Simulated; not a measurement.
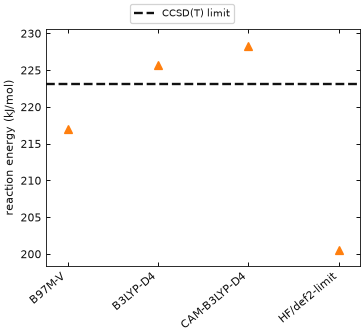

Electronic reaction energy of Si₂H₂Cl₂F₂ (F[Si](F)(Cl)[SiH2]Cl) → SiCl₂F₂ (F[Si](F)(Cl)Cl) + SiH₂ ([SiH2]) [singlet] (SMILES in brackets) at several levels (functionals in def2-TZVPP unless a basis is named), isolated molecules at PBE0-D4 triple-zeta geometries, minima by their frequencies, no zero-point or thermal terms. The line is frozen-core CCSD(T) at the basis limit (MP2 extrapolated from triple and quadruple zeta, plus CCSD(T) less MP2 in a smaller set). The limit lies 9.9 kJ/mol from CCSD(T)/def2-TZVPP, so the line itself is uncertain by a part of that.

What range do the values span, the line included?

Answer. From 200.5 kJ/mol (HF/def2-limit) to 228.3 kJ/mol (CAM-B3LYP-D4).

Which level comes closest to the line (CCSD(T) limit), and which misses most?

Answer. Closest B3LYP-D4 (225.7 kJ/mol), against 223.2 kJ/mol; farthest HF/def2-limit (200.5 kJ/mol).

Note: one conformer of each flexible molecule.
